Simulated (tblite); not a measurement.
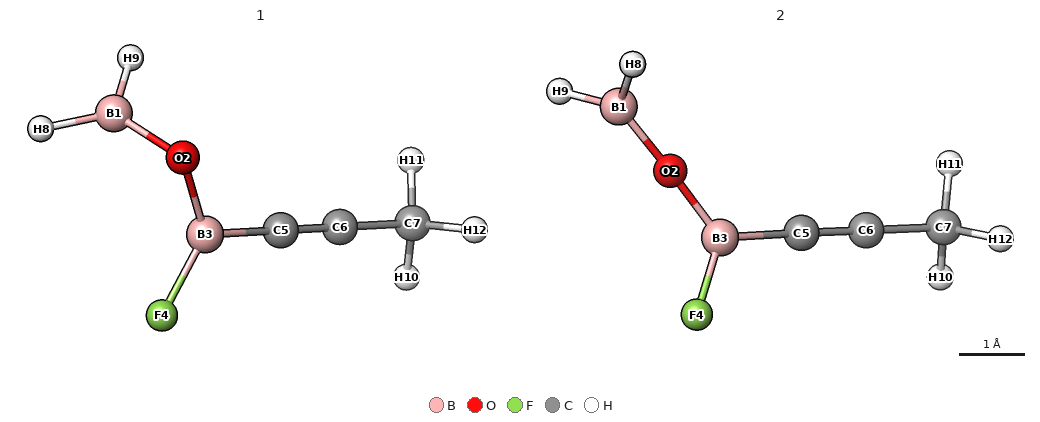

Two geometries of C3H5B2FO, drawn at one scale. One is the start of a relaxation, the other its converged end. A ball-and-stick model, seen at a tilt.

Method: GFN2-xTB geometry optimisation, gas phase in tblite. 

### Which of the two is the end point?

Structure 2 is the relaxed one. Over 117 geometry steps the energy falls by 37.1 kcal/mol. H8 moves most after the best rigid fit: 1.71 Å. By element the largest moves are H 1.71 Å, O 1.02 Å, B 0.33 Å, F 0.23 Å, C 0.19 Å. Among the contacts that change: O2–B3 1.475 → 1.308 Å, B1–O2 1.447 → 1.300 Å, B3–F4 1.436 → 1.349 Å, C6–C7 1.470 → 1.443 Å. Among the angles between lasting bonds that change: B1–O2–B3 106.1° → 177.6°, O2–B3–C5 119.9° → 123.9°, O2–B3–F4 119.7° → 117.1°. The run took 0.9 s on 1 thread of Arm Neoverse N1, with other jobs on the host.
